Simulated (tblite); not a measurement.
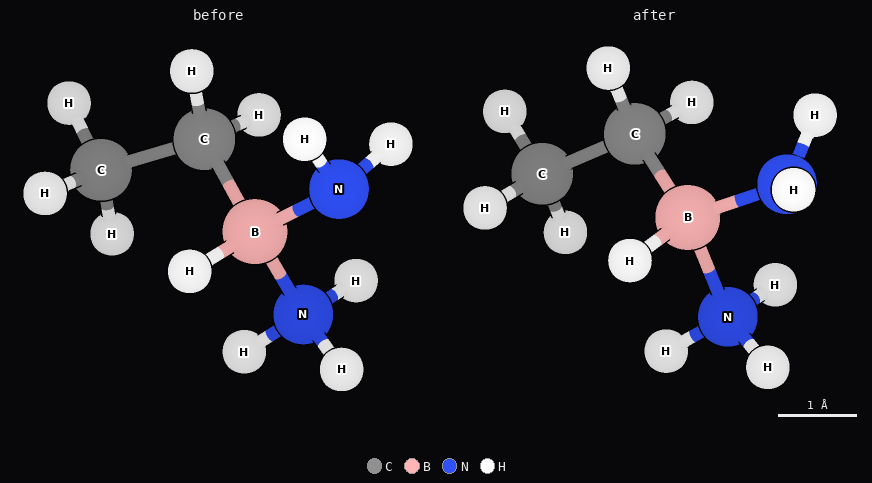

The structure of C2H11BN2 before (left) and after (right) a relaxation, at one scale.

Style: ball-and-stick. Shown at a tilt.

The calculation used GFN2-xTB geometry optimisation, gas phase (tblite). 

Question: What changed between the two?

Answer: The energy falls by 43.9 kJ/mol in 98 geometry steps. The largest move after the best rigid fit is that of an H atom, 0.95 Å. Largest moves by element: H 0.95 Å, N 0.25 Å, B 0.25 Å, C 0.17 Å. Among the contacts that change: B–N 1.541 → 1.735 Å, B–N 1.548 → 1.484 Å, H–N 1.057 → 1.008 Å, H–N 1.036 → 1.007 Å. Bond angles that change, for instance: B–N–H 107.7° → 116.6°, B–N–H 109.0° → 117.3°, N–B–H 107.2° → 114.9°.

The GFN2-xTB geometry optimisation behind this (16 atoms in its input) needed 0.43 s (wall time) on one thread of Arm Neoverse V1, with a peak memory of 0.18 GiB. The host was shared, so the time is rough.
